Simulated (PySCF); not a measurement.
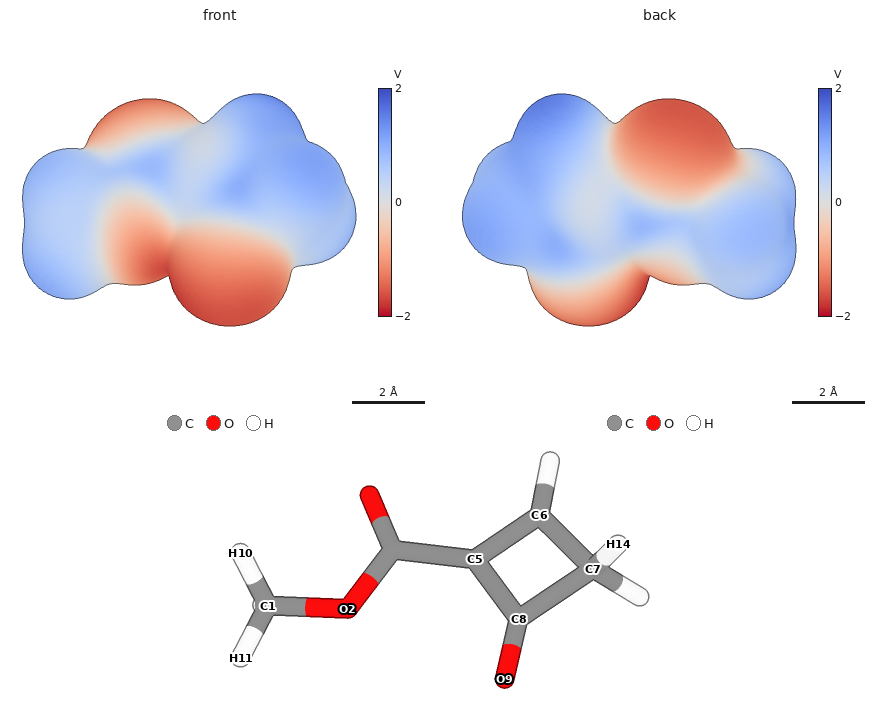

*C₆H₆O₃ (SMILES COC(=O)C1=CCC1=O). The electrostatic potential painted on the density surface at 0.002 e/bohr³, seen from the front and from behind; the colour scale runs from red (negative) to blue (positive). The bare structure is drawn below in the same view.*

Geometry: GFN2-xTB, NEB image 0 of 0 to 8.

Level of theory: PySCF 2.14.0, PBE0/pcSseg-1, SCF density, gas phase, non-relativistic.

```xyz
15

C     2.9447    0.2048   -0.3166
O     1.5542    0.4641   -0.2048
C     0.7700   -0.5975   -0.0143
O     1.1670   -1.7341    0.0669
C    -0.6483   -0.2090    0.0857
C    -1.7782   -0.9228    0.2746
C    -2.7068    0.2623    0.2407
C    -1.4070    1.0732    0.0238
O    -1.1607    2.2280   -0.1252
H     3.3163   -0.2684    0.5948
H     3.4215    1.1691   -0.4700
H     3.1394   -0.4596   -1.1612
H    -1.9686   -1.9720    0.4053
H    -3.2364    0.4790    1.1673
H    -3.4116    0.2910   -0.5890
```

Describe the electrostatic potential map.

Answer. The most negative region (about −1.7 V) lies over O9, the most positive (about +1.5 V) over H13. O9 is a likely acceptor of a hydrogen bond.

How polar is the molecule by this calculation?

Answer. Its dipole moment is 1.51 D.

The PBE0/pcSseg-1 NMR shielding run behind this (15 atoms in its input) took 28 s (wall time) on one thread of Intel Xeon Platinum 8375C, with a peak memory of 0.82 GiB. The host was shared with other jobs.
